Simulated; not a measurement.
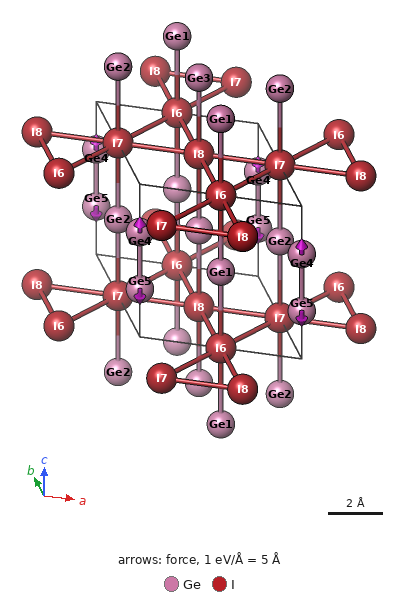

Starting geometry of a crystal of Ge5I3 (a generated structure, set up in P6/mmm) (coarse preliminary run) with the computed forces as purple arrows. The picture is a ball-and-stick view of the cell of the calculation, seen from a free direction.

Theory: DFT PBE, scalar-relativistic, plane waves, PAW.

Input file:
```yaml
crystal:
  lattice:
    - [6.2589266735, 0.0, 0.0]
    - [-3.1294633368, 5.4203894997, 0.0]
    - [0.0, 0.0, 6.6380725426]
  atoms:
    - { symbol: Ge, position: [0.5, 0.0, 0.5] }
    - { symbol: Ge, position: [0.0, 0.5, 0.5] }
    - { symbol: Ge, position: [0.5, 0.5, 0.5] }
    - { symbol: Ge, position: [0.0, 0.0, 0.6867780439] }
    - { symbol: Ge, position: [0.0, 0.0, 0.3132219561] }
    - { symbol: I, position: [0.5, 0.0, 0.0] }
    - { symbol: I, position: [0.0, 0.5, 0.0] }
    - { symbol: I, position: [0.5, 0.5, 0.0] }
basis:
  ecutwfc: 420
kpoints:
  mp_grid: { grid: [3, 3, 4] }
hamiltonian:
  xc: pbe
scf:
  occupations: { method: gaussian, width: 0.1 }
  lower_state_search: "off"
output:
  forces: true
  stress: true
  eigenvalues: true
relax:
  adjacent_minimum: "off"
  f_tol: 0.04
  max_steps: 70
  cell: { stress_tol: 0.4 }
```

Launched with:
```bash
dft run input.yaml --threads 1 --pin off --max-ram 2560MiB --backend cpu --events-out ev --progress --plain --runs-dir out
```

> What follows when this structure is relaxed?

It isn't relaxed: the largest force vector, on Ge atoms, is 0.14 eV/Å. The atoms end up moving mostly along the starting forces (cosine between the two patterns 1.00). The largest moves relative to the cell, 0.14 Å, are those of Ge4 and Ge5. Ge4 goes along +c. I stays in place. The volume changes by +0.8 %, with a = b 6.259 → 6.624 Å (+5.8 %), c 6.638 → 5.977 Å (−10.0 %). Some distances before and after: Ge1–I6 3.319 → 2.989 Å, I6–I7 3.129 → 3.312 Å, Ge4–Ge5 2.480 → 2.513 Å. The space group stays P6/mmm (No. 191). The energy falls by 0.144 eV per cell of the calculation in 8 accepted moves (11 points after the start). The largest force component goes from 0.14 to 0.018 eV/Å. The pressure goes from −0.03 to 0.04 GPa. The line search rejected the trial steps at points 6, 7 of the run, counted from 0. The SCF was repeated once at an unchanged geometry on a basis and grid sized afresh for the cell, which shifted the energy by 1.6 meV per cell of the calculation at most.

Run time: a run of the PBE cell relaxation behind this (8 atoms in its input) took 1.7 min of wall time on one thread of Intel Xeon Platinum 8488C (Sapphire Rapids), with a peak memory of 0.63 GiB. The host was shared, so the time is rough. The program was a development build.
